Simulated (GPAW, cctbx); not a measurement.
# Bonding in (TiN)2(TiC)2 as X-rays see it

Question: by how much does bonding change the X-ray structure factors of (TiN)2(TiC)2, how firmly does DFT give the change, and what does a routine refinement make of it?

The cell is a (TiN)2(TiC)2 superlattice along [001] of the rock-salt type, started at the mean lattice constant and relaxed freely, with no substrate. All numbers below are calculated.

## Step 1: Find the equilibrium geometry

The density hangs on the geometry, so cell and atoms are relaxed first, with the symmetry held. The cutoff is set higher than for the density because stress converges slowly with plane waves.

Settings: GPAW 26.7.0, PBE, 900 eV, 7×7×3 k-points (along the axes of the calculation cell), Fermi–Dirac width 0.1 eV, BFGS to 0.03 eV/Å.

```text
cell
1.0
     3.037023625    0.000000000    0.000000000
     0.000000000    3.037023625    0.000000000
     0.000000000    0.000000000    8.590000000
Ti N C
4 2 2
Direct
0.500000000 0.000000000 0.875000000
0.000000000 0.500000000 0.125000000
0.500000000 0.000000000 0.375000000
0.000000000 0.500000000 0.625000000
0.000000000 0.500000000 0.875000000
0.500000000 0.000000000 0.125000000
0.000000000 0.500000000 0.375000000
0.500000000 0.000000000 0.625000000
```

```console
$ OMP_NUM_THREADS=1 mpirun -n 4 gpaw python run.py > gpaw.log
```

```text
BFGS:    0      -72.484889        0.571576
BFGS:    1      -72.502098        0.454167
BFGS:    2      -72.525475        0.088602
BFGS:    3      -72.525924        0.054756
BFGS:    4      -72.526114        0.050178
BFGS:    5      -72.526581        0.034896
BFGS:    6      -72.526672        0.030009
BFGS:    7      -72.526337        0.025143
cell  3.0352 3.0352 8.6022  90.00 90.00 90.00
volume 79.248 A^3, largest force 0.015 eV/A, largest stress 0.41 GPa
```

After 7 steps the volume has changed by 0.0 % and the energy by -0.041 eV; the largest stress left is 0.41 GPa. It took 3.7 min on 4 cores of Arm Neoverse V1 (shared host), peak memory 1.2 GiB.

Relaxed structure: P4/nmm (no. 129, origin choice 1), a = 3.0352 Å, b = 3.0352 Å, c = 8.6022 Å, α = 90.00°, β = 90.00°, γ = 90.00°.

| atom | mult. | x | y | z |
| --- | --- | --- | --- | --- |
| Ti1 | 2 | 1/2 | 0 | 0.8704 |
| Ti2 | 2 | 1/2 | 0 | 0.3761 |
| N1 | 2 | 0 | 1/2 | 0.8774 |
| C1 | 2 | 0 | 1/2 | 0.3726 |

## Step 2: Density and charge transfer

X-rays see the whole electron density, so the PAW density is rebuilt with its core regions. Subtracting spherical free atoms from the same code cancels the cores and leaves the deformation density Δρ, the part due to bonding.

Settings: PBE, 550 eV, 8×8×3 k-points (along the axes of the calculation cell), Fermi–Dirac width 0.1 eV; primitive cell of 8 atoms.

```console
$ OMP_NUM_THREADS=1 mpirun -n 4 gpaw python run.py > gpaw.log
```

```text
|iter:   1|       0s |  -81.537920 | +0.17 |       |
|iter:   2|       2s |  -77.704994 | -0.79 | -0.82 |
|iter:   3|       4s |  -72.812245 | +0.36 | -0.90 |
...
|iter:  12|      19s |  -71.586146c| -6.64 | -4.84c|
|iter:  13|      21s |  -71.586144c| -7.19 | -5.00c|
|iter:  14|      22s |  -71.586144c| -7.68c| -5.74c|
```

```text
grid (36, 36, 96)  electrons 114.000  moved by bonding 1.942 e
deformation density beyond 0.5 A of the nuclei: max 0.141, min -0.170 e/A^3
atom        x       y       z   Voronoi charge  moment
Ti1    0.5000  0.0000  0.8704      0.413       0.00
Ti2    0.0000  0.5000  0.1296      0.413       0.00
Ti3    0.5000  0.0000  0.3761      0.393       0.00
Ti4    0.0000  0.5000  0.6239      0.393       0.00
N 5    0.0000  0.5000  0.8774     -0.360       0.00
N 6    0.5000  0.0000  0.1226     -0.360       0.00
C 7    0.0000  0.5000  0.3726     -0.446       0.00
C 8    0.5000  0.0000  0.6274     -0.446       0.00
mean inner potential of superposed free atoms 26.057 V
total magnetic moment 0.000 muB
```

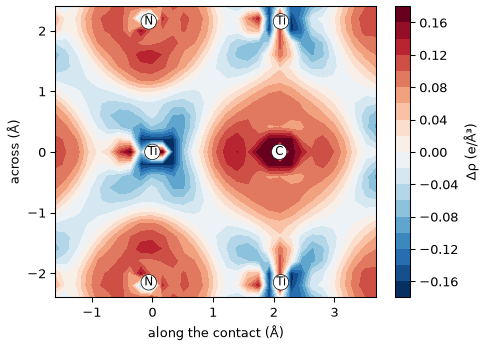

Deformation density in a plane through the shortest contact of the Ti atom at the origin; red gains electrons, blue loses them.

C gains most (-0.45 e) and Ti loses most (+0.40 e), in averages over each element's sites, which isn't the order of electronegativity: valence and coordination count too, and Voronoi cells cut space at the midplane whatever the atoms' sizes. Such charges fall far short of formal ones, since overlapping free atoms already put density on their neighbours. Along the shortest contact from the Ti atom at the map's origin, Ti–C at 2.09 Å, Δρ is +0.10 e/Å³ at the midpoint and highest, +0.14, 1.36 Å from Ti (points within 0.5 Å of a nucleus left out): the build-up leans to one atom, as in a polar bond or on the flank of an anion. At the midpoints of other shortest contacts it is +0.05 (Ti–N, 2.15 Å), -0.02 (N–N, 3.01 Å), -0.01 (Ti–Ti, 3.02 Å) and -0.01 (C–C, 3.04 Å) e/Å³. Point values carry grid noise of about 0.01 e/Å³. The run needed 14 iterations, 33 s.

## Step 3: Structure factors

The Fourier components of Δρ, added to those of the free atoms, give the static X-ray structure factors; the Mott–Bethe relation turns them into the Fourier components V of the potential that fast electrons feel.

```text
static structure factors of the conventional cell: F in electrons, V (Mott-Bethe) in volts
   h  k  l      d  |F| table  |F| free   |F| DFT   change   |V| free  |V| DFT  change %
   0  0  1  8.6022     0.655     0.648     0.545   -0.103     0.362    0.079    -78.1
   0  0  2  4.3011     1.624     1.627     1.671    0.045     0.309    0.261    -15.5
   0  0  3  2.8674     3.385     3.346     3.217   -0.129     0.221    0.282     27.8
   1  0  1  2.8623     0.448     0.417     0.338   -0.079     0.182    0.145    -20.5
   1  0  2  2.4799    47.798    47.610    46.203   -1.407     5.095    5.595      9.8
   0  0  4  2.1505    74.476    74.281    74.725    0.444    10.528   10.409     -1.1
   1  1  0  2.1462    74.639    74.444    74.927    0.483    10.538   10.410     -1.2
   1  0  3  2.0844     4.059     4.030     4.112    0.082     0.421    0.400     -4.9
   1  1  1  2.0824     0.662     0.642     0.711    0.069     0.020    0.037        -
   1  1  2  1.9204     1.231     1.228     1.222   -0.007     0.147    0.148      1.0
   1  0  4  1.7547     2.523     2.518     2.481   -0.037     0.273    0.280      2.4
   0  0  5  1.7204     1.903     1.908     1.693   -0.215     0.200    0.237     18.4
   1  1  3  1.7182     2.656     2.641     2.623   -0.018     0.200    0.203      1.5
   1  1  4  1.5191    60.075    60.078    59.862   -0.216     7.149    7.178      0.4
```

The largest X-ray change is -1.41 e on 102, 3.0 % of |F|. For electrons V goes as (Z − F)/g², so a change of F counts against Z − F, which is small at low angle and wherever the atoms' terms cancel: |V| of 001 moves by -78.1 % (0.36 to 0.08 V) against -15.9 % in |F|. These compare absolute values; so weak a component may also change sign. The tabulated Hartree–Fock atoms differ from the free DFT atoms by up to 0.19 e, so the choice of reference atom matters too.

## Step 4: Which functional?

The same geometry is run with other functionals, to see whether the bonding signal is larger than the spread between approximations. Free atoms are LDA for LDA and PBE otherwise; meta-GGAs and hybrids keep PBE cores. Any other changed setting is in the row's label.

```csv
run,ΔF 102 (e),ΔF 110 (e),ΔF 004 (e),q(C) (e),moved (e),time
PBE,-1.407,+0.483,+0.444,-0.446,1.942,33 s
LDA,-1.366,+0.476,+0.439,-0.429,1.878,32 s
r2SCAN,-1.552,+0.519,+0.477,-0.496,2.164,85 s
```

At the base's settings ΔF(102) spans -1.552 to -1.366 e, a spread of 13 % of the PBE value; over the three listed reflections the spread is at most 13 %, so sign and size hold across the functionals. Times are from shared hosts.

## Step 5: Refining ordinary atoms against data with bonding

Routine crystallography fits spherical atoms. To see the bias, intensities are simulated from tabulated atoms plus the DFT change ΔF, so that bonding alone can misfit (2542 reflections of the full sphere, merged to the counts below, to 0.5 Å, 1.5 % proportional noise plus counting noise, assumed isotropic U as listed, Δρ smeared by the mean U) and refined with cctbx over different ranges.

```
                    range  data      R1  GooF  U Ti1 (true 0.0052)  U Ti2 (true 0.0052)  U N1 (true 0.0072)  U C1 (true 0.0074)  largest shift (Å)  Δρ max, min (e/Å³)
                 all data   240  0.0073  1.25               0.0051               0.0051              0.0072              0.0074             0.0006         0.30, -0.25
 low resolution, d > 0.84    63  0.0086  1.79               0.0046               0.0046              0.0074              0.0075             0.0009         0.19, -0.17
     high order, d < 0.75   157  0.0061  0.95               0.0052               0.0052              0.0072              0.0074             0.0010         0.25, -0.13
occupancies free, d > 0.7   100  0.0077  1.51               0.0051               0.0051              0.0082              0.0084             0.0003         0.19, -0.15
```

With all data GooF is 1.25, diluted by the many high-angle data; the misfit shows at low resolution; the top residual peak, near noise level, lies 0.65 Å from C and 1.52 Å from Ti. No U is off by more than 3 s.u. at low resolution. With Ti1 held at 1 and the scale free, the other occupancies refine to Ti2 1.000(0.002), N1 1.027(0.010) and C1 1.029(0.012), within three s.u. of full.

## Step 6: Answer

Bonding moves 1.94 e in the primitive cell of (TiN)2(TiC)2 and changes the structure factors of the conventional cell in the table above by at most 1.41 e (102, 3.0 %), and among reflections above 2 % of the strongest by up to 11.3 % (005). The shortest bond, Ti–C, has Δρ = +0.10 e/Å³ at its midpoint, on a slope that rises towards one atom. At the base's settings ΔF(102) spans -1.552 to -1.366 e, a spread of 13 % of the PBE value; over the three listed reflections the spread is at most 13 %, so sign and size hold across the functionals. With all data GooF is 1.25, diluted by the many high-angle data. Limits: static density, frozen cores, no spin–orbit coupling; no Hubbard U on Ti.

[Outputs are excerpts: Python notices, other lines and further rows are left out; steps that failed or that the build refused (PBEsol, TPSS) are not shown.]

[Logs are printed without paths, hosts, clocks, repeated set-up lines and the standing remarks that a program may print on its own settings, such as how far it seeks lower states.]
